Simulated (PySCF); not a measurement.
```tsv
atom	x (Å)	y (Å)	z (Å)
Cl	0.3500	-1.4866	-2.8212
Si	0.2854	-0.4406	-1.0738
C	-1.5413	-0.2969	-0.6085
C	-1.9370	0.4144	0.6576
C	-2.0981	-1.0627	0.5634
Si	1.7828	1.2954	-0.6500
C	2.4683	0.0927	0.6914
S	1.4080	-1.4100	0.5417
H	-2.2157	-0.1699	-1.4470
H	-2.8196	1.0359	0.6365
H	-1.1511	0.7991	1.2908
H	-1.4184	-1.6836	1.1275
H	-3.0926	-1.4731	0.4735
H	1.2645	2.5180	-0.0295
H	2.8247	1.6495	-1.6149
H	2.3847	0.4502	1.7153
H	3.4985	-0.2197	0.5371
```

Geometry: GFN2-xTB.

Level of theory: PBE0/pcSseg-1, SCF density, gas phase, non-relativistic (PySCF 2.14.0).

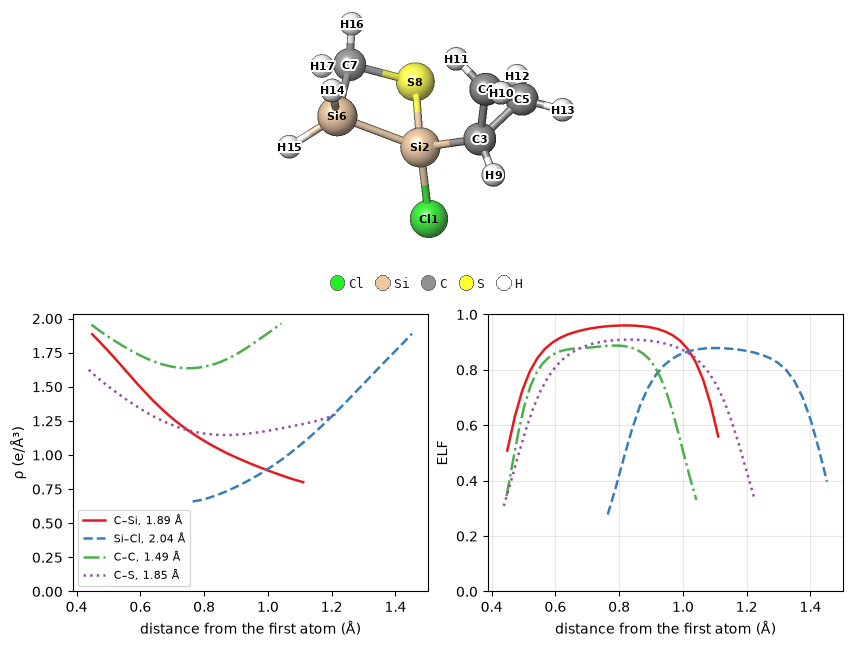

C₄H₉ClSSi₂. Total electron density and electron localisation function along straight lines between neighbouring atoms. The curves leave out the atomic cores. The structure is drawn too.

Question: Compare the contacts.

Answer: C–Si (1.89 Å): ρ at the midpoint is about 0.94 e/Å³; the ELF peaks at about 0.95 between the atoms: localised, covalent bonding.
Si–Cl (2.04 Å): ρ at the midpoint is about 0.93 e/Å³; the ELF peaks at about 0.90 between the atoms, as expected for a shared but strongly polarised pair.
C–C (1.49 Å): ρ at the midpoint is about 1.6 e/Å³; the ELF peaks at about 0.90 between the atoms: localised, covalent bonding.
C–S (1.85 Å): ρ at the midpoint is about 1.2 e/Å³; the ELF peaks at about 0.90 between the atoms: a shared electron pair.

Timing: the PBE0/pcSseg-1 NMR shielding run behind this (17 atoms in its input) took 3.7 min (wall time) on one thread of Intel Xeon at 2.5 GHz, with a peak memory of 0.94 GiB. The host was shared with other jobs.
